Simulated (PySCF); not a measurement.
# Geometry relaxation of C4H5BO

System: C4H5BO, SMILES Bc1ccco1.
Method: PBE0-D3(BJ)/def2-SVP geometry optimisation, gas phase (PySCF 2.14.0).

It belongs to a series of runs on one base structure; here: H on C replaced by BH2.

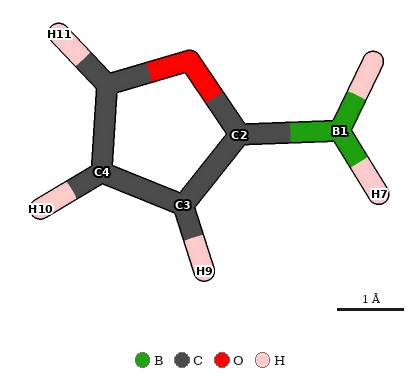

Figure 1. The starting structure (stick view, seen on its broad side; atoms are numbered from 1 in the order of the input). Bond lengths as drawn: B–C 1.55 Å, B–H 1.14 to 1.19 Å, C–C 1.35 to 1.40 Å, C–H 1.06 to 1.10 Å and C–O 1.33 to 1.37 Å.

## Key numbers

- outcome: converged
- total energy: −254.989289 hartree
- dipole moment: 2.40 D
- point group: Cs
- hardware: 1 CPU thread, shared host
- wall time: 42 s
- peak memory: 0.45 GiB

## The input
```
{"job": {"xc": "PBE0", "basis": "def2-SVP", "d3": "d3bj", "grid": 1, "shake": 0.01, "kind": "geom"}, "charge": 0, "multiplicity": 1}
B      2.142150    -0.091570     0.076230
C      0.599930     0.033970     0.031520
C     -0.386460    -0.911440    -0.260370
C     -1.581760    -0.276920    -0.147010
C     -1.341650     1.010320     0.190270
O     -0.035940     1.220530     0.305810
H      2.629350    -1.095410    -0.171580
H      2.778500     0.876630     0.337400
H     -0.184070    -1.927670    -0.488240
H     -2.585760    -0.713710    -0.285940
H     -1.996170     1.849430     0.396240
```

The first line tells a small driver script what to run in PySCF; the rest is the geometry in Å.

Run as:
```bash
OMP_NUM_THREADS=1 python <driver script> task.json out
```

## What the program printed
```
step   0  E = -254.98197681  max force = 0.068804
step   1  E = -254.98592004  max force = 0.012064
step   2  E = -254.98759097  max force = 0.014076
step   3  E = -254.98877185  max force = 0.005755
step   4  E = -254.98807917  max force = 0.013145
step   5  E = -254.98909865  max force = 0.002309
step   6  E = -254.98924979  max force = 0.000895
step   7  E = -254.98927212  max force = 0.001222
step   8  E = -254.98928722  max force = 0.000473
step   9  E = -254.98928885  max force = 0.000230
optimisation converged
```

## Trajectory as extended XYZ (Å, eV, eV/Å), 10 frames, from step=0 to step=9
```
11
Properties=species:S:1:pos:R:3:forces:R:3 step=0 energy=-6938.41300
B     2.1421   -0.0916    0.0762   -1.9931   1.5436   0.1961
C     0.5999    0.0340    0.0315    0.9697  -0.4459  -0.0779
C    -0.3865   -0.9114   -0.2604    2.3747   0.4412   0.3166
C    -1.5818   -0.2769   -0.1470   -3.5381  -0.4783  -0.2731
C    -1.3417    1.0103    0.1903    0.4629   0.9787   0.3556
O    -0.0359    1.2205    0.3058    0.1568  -0.1191  -0.0476
H     2.6294   -1.0954   -0.1716    0.7209  -1.5716  -0.3429
H     2.7785    0.8766    0.3374    0.3469   0.3317   0.1411
H    -0.1841   -1.9277   -0.4882    0.1382  -1.0309  -0.2913
H    -2.5858   -0.7137   -0.2859    0.4451   0.2130   0.0319
H    -1.9962    1.8494    0.3962   -0.0841   0.1376  -0.0083
11
Properties=species:S:1:pos:R:3:forces:R:3 step=1 energy=-6938.52030
B     2.0182    0.1188   -0.5933    0.5810  -0.4501   0.5883
C     0.6315    0.0370   -0.0038   -0.1573   0.2981  -0.2795
C    -0.2988   -0.9851    0.0019   -0.5277  -0.1416  -0.3144
C    -1.5733   -0.4145    0.2731    0.4910  -0.3286   0.6204
C    -1.3139    0.9112    0.5137   -0.0844   0.1166  -0.1373
O    -0.0309    1.1955    0.3424   -0.0941   0.0743  -0.0646
H     2.5365   -0.9288   -0.9383   -0.1049   0.2460  -0.0783
H     2.6432    1.1526   -0.6077   -0.1290   0.0167  -0.1921
H    -0.0886   -2.0329   -0.2218    0.0222   0.1234  -0.0287
H    -2.5198   -0.9333    0.4089   -0.0434   0.0570  -0.1413
H    -1.9682    1.7405    0.7819    0.0467  -0.0117   0.0275
11
Properties=species:S:1:pos:R:3:forces:R:3 step=2 energy=-6938.56577
B     2.0540    0.0919   -0.5176    0.0094   0.0245  -0.1423
C     0.6143    0.0392   -0.0462   -0.1712   0.1684  -0.7238
C    -0.3280   -0.9783   -0.0762    0.0293   0.0395   0.6395
C    -1.5612   -0.4251    0.3442   -0.1039  -0.1298  -0.2145
C    -1.3240    0.9177    0.5035    0.1173  -0.1062   0.1001
O    -0.0524    1.2068    0.2690    0.1642  -0.0542   0.1792
H     2.6010   -0.9242   -0.8832   -0.0694   0.0037   0.1160
H     2.6292    1.1482   -0.6075    0.0330   0.0160   0.1083
H    -0.1229   -2.0175   -0.3283    0.0252   0.0107   0.0369
H    -2.5008   -0.9446    0.5181   -0.0548   0.0348  -0.1288
H    -1.9731    1.7469    0.7810    0.0210  -0.0073   0.0293
11
Properties=species:S:1:pos:R:3:forces:R:3 step=3 energy=-6938.59790
B     2.0566    0.1017   -0.5333   -0.0969  -0.0431  -0.0930
C     0.6098    0.0447   -0.0833   -0.1377   0.0716  -0.1423
C    -0.3305   -0.9761   -0.0515    0.1479  -0.2232   0.0189
C    -1.5759   -0.4311    0.3327    0.2959   0.1174   0.0243
C    -1.3137    0.9048    0.5166   -0.1593   0.2347   0.0133
O    -0.0469    1.2049    0.2688   -0.0912  -0.1228   0.0553
H     2.6013   -0.9226   -0.8654    0.0103  -0.0393   0.0491
H     2.6345    1.1569   -0.6216    0.0085   0.0079   0.0916
H    -0.1173   -2.0171   -0.2853    0.0228  -0.0383  -0.0245
H    -2.5276   -0.9399    0.4695    0.0154   0.0233  -0.0186
H    -1.9543    1.7347    0.8096   -0.0157   0.0119   0.0259
11
Properties=species:S:1:pos:R:3:forces:R:3 step=4 energy=-6938.57905
B     2.0380    0.1025   -0.5587    0.0447   0.0651   0.1601
C     0.5891    0.0577   -0.1248    0.2254   0.0911   0.1929
C    -0.3121   -0.9930   -0.0506   -0.1406   0.6013  -0.1358
C    -1.5455   -0.4204    0.3255   -0.6759  -0.3624   0.3175
C    -1.3267    0.9210    0.5291    0.3098  -0.4364  -0.2730
O    -0.0628    1.2109    0.2615    0.2708   0.1201  -0.1903
H     2.5769   -0.9396   -0.8358    0.0247  -0.0355  -0.0709
H     2.6402    1.1470   -0.6043    0.0035  -0.0042  -0.0271
H    -0.0893   -2.0353   -0.2723   -0.0362   0.0364  -0.0348
H    -2.4982   -0.9299    0.4464   -0.0459  -0.0450   0.0698
H    -1.9734    1.7399    0.8407    0.0198  -0.0304  -0.0082
11
Properties=species:S:1:pos:R:3:forces:R:3 step=5 energy=-6938.60679
B     2.0449    0.1029   -0.5544    0.0357   0.0071   0.1188
C     0.5938    0.0607   -0.1271    0.0423   0.0015   0.0919
C    -0.3218   -0.9784   -0.0567   -0.0158   0.0566  -0.1099
C    -1.5623   -0.4302    0.3363   -0.0454  -0.0144   0.1097
C    -1.3206    0.9103    0.5200    0.0021  -0.0257  -0.0525
O    -0.0589    1.2132    0.2509   -0.0146  -0.0078  -0.1036
H     2.5888   -0.9369   -0.8362   -0.0019  -0.0119  -0.0514
H     2.6462    1.1480   -0.5960    0.0013   0.0016  -0.0123
H    -0.0978   -2.0196   -0.2821   -0.0111   0.0042  -0.0325
H    -2.5130   -0.9413    0.4707    0.0090  -0.0069   0.0414
H    -1.9632    1.7323    0.8314   -0.0018  -0.0041   0.0005
11
Properties=species:S:1:pos:R:3:forces:R:3 step=6 energy=-6938.61091
B     2.0505    0.1047   -0.5422   -0.0113  -0.0225   0.0080
C     0.5937    0.0609   -0.1331   -0.0460   0.0460  -0.0424
C    -0.3250   -0.9758   -0.0678    0.0270  -0.0362   0.0229
C    -1.5619   -0.4332    0.3458   -0.0027   0.0026   0.0063
C    -1.3232    0.9096    0.5130    0.0175  -0.0034  -0.0332
O    -0.0650    1.2145    0.2294   -0.0016   0.0294   0.0343
H     2.5870   -0.9353   -0.8397    0.0190   0.0001  -0.0123
H     2.6548    1.1485   -0.5771   -0.0005  -0.0083   0.0184
H    -0.1023   -2.0164   -0.2974   -0.0049  -0.0022  -0.0095
H    -2.5074   -0.9479    0.5003    0.0047  -0.0069   0.0154
H    -1.9651    1.7316    0.8255   -0.0012   0.0013  -0.0079
11
Properties=species:S:1:pos:R:3:forces:R:3 step=7 energy=-6938.61151
B     2.0492    0.1032   -0.5413    0.0014   0.0187   0.0115
C     0.5893    0.0659   -0.1419    0.0251  -0.0276  -0.0509
C    -0.3248   -0.9748   -0.0718    0.0183   0.0056   0.0559
C    -1.5599   -0.4357    0.3518    0.0008   0.0246  -0.0457
C    -1.3253    0.9095    0.5062   -0.0278   0.0148   0.0628
O    -0.0686    1.2192    0.2226   -0.0112  -0.0419  -0.0311
H     2.5891   -0.9331   -0.8467   -0.0100  -0.0010  -0.0043
H     2.6579    1.1446   -0.5557    0.0088   0.0023   0.0078
H    -0.1000   -2.0149   -0.3020    0.0011   0.0028  -0.0029
H    -2.5017   -0.9535    0.5182    0.0003   0.0009   0.0018
H    -1.9692    1.7304    0.8173   -0.0069   0.0006  -0.0050
11
Properties=species:S:1:pos:R:3:forces:R:3 step=8 energy=-6938.61193
B     2.0499    0.1053   -0.5412    0.0035   0.0099   0.0088
C     0.5883    0.0663   -0.1490   -0.0137  -0.0088  -0.0221
C    -0.3242   -0.9750   -0.0716    0.0072  -0.0184   0.0243
C    -1.5596   -0.4368    0.3528   -0.0009   0.0088  -0.0203
C    -1.3271    0.9089    0.5052    0.0068  -0.0046   0.0170
O    -0.0719    1.2186    0.2142    0.0000   0.0120  -0.0012
H     2.5899   -0.9301   -0.8498   -0.0075   0.0011  -0.0016
H     2.6608    1.1457   -0.5437    0.0036   0.0020   0.0008
H    -0.0987   -2.0153   -0.2999   -0.0010  -0.0010  -0.0007
H    -2.4998   -0.9562    0.5239    0.0029  -0.0019   0.0015
H    -1.9716    1.7296    0.8159   -0.0009   0.0009  -0.0065
11
Properties=species:S:1:pos:R:3:forces:R:3 step=9 energy=-6938.61197
B     2.0499    0.1090   -0.5397   -0.0028  -0.0050  -0.0052
C     0.5869    0.0679   -0.1530    0.0068  -0.0024  -0.0025
C    -0.3222   -0.9762   -0.0705    0.0027   0.0118  -0.0007
C    -1.5584   -0.4389    0.3528   -0.0004  -0.0007   0.0035
C    -1.3283    0.9073    0.5039   -0.0089   0.0041  -0.0052
O    -0.0747    1.2198    0.2091   -0.0028  -0.0082   0.0078
H     2.5862   -0.9271   -0.8519    0.0076   0.0023   0.0018
H     2.6633    1.1480   -0.5357   -0.0017  -0.0014  -0.0002
H    -0.0951   -2.0165   -0.2974    0.0009   0.0009   0.0014
H    -2.4971   -0.9600    0.5267    0.0011  -0.0011   0.0024
H    -1.9745    1.7275    0.8125   -0.0025  -0.0004  -0.0031
```

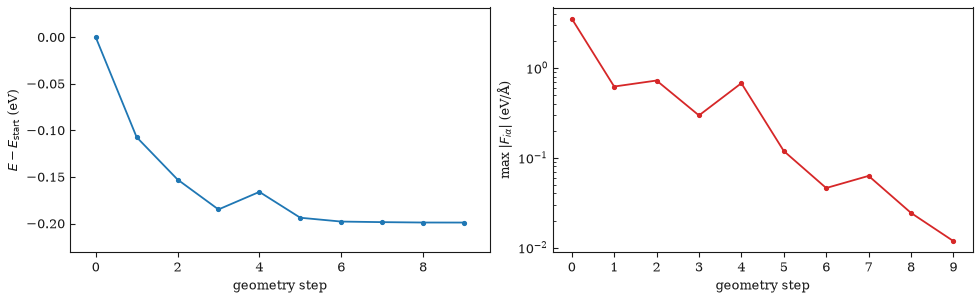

Figure 2. Progress of the relaxation, step by step (steps are counted from 0).

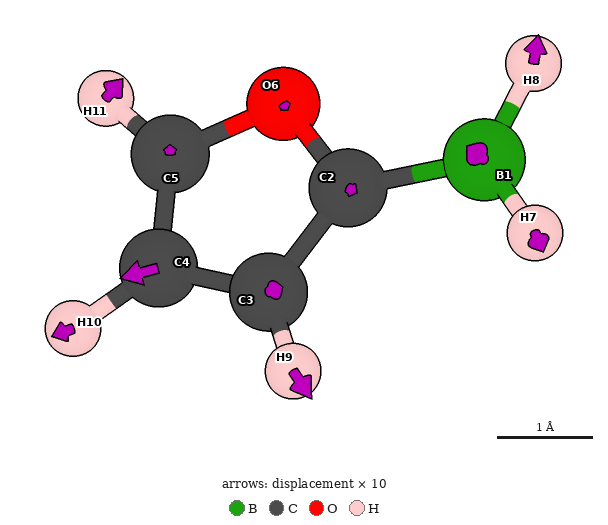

Figure 3. The starting structure with the displacements as pink arrows, magnified 10 times (ball-and-stick view, seen at a tilt). The two geometries are laid on each other by the best rigid fit. Over 9 geometry steps the energy falls by 0.199 eV. The largest force component goes from 3.5 to 0.012 eV/Å. C4 moves most after the best rigid fit: 0.043 Å. By element the largest moves are C 0.043 Å, H 0.039 Å, B 0.038 Å, O 0.009 Å. Among the contacts that change: B1–H7 1.143 → 1.208 Å, C3–C4 1.358 → 1.413 Å, B1–C2 1.548 → 1.514 Å, C3–H9 1.061 → 1.089 Å. Among the angles that change: C3–C4–C5 108.0° → 105.0°, C2–B1–H8 118.3° → 120.9°. (Atoms are counted from 1 in the order of the input.)

Hardware used: one thread of Arm Neoverse V1. The machine was shared with other jobs.
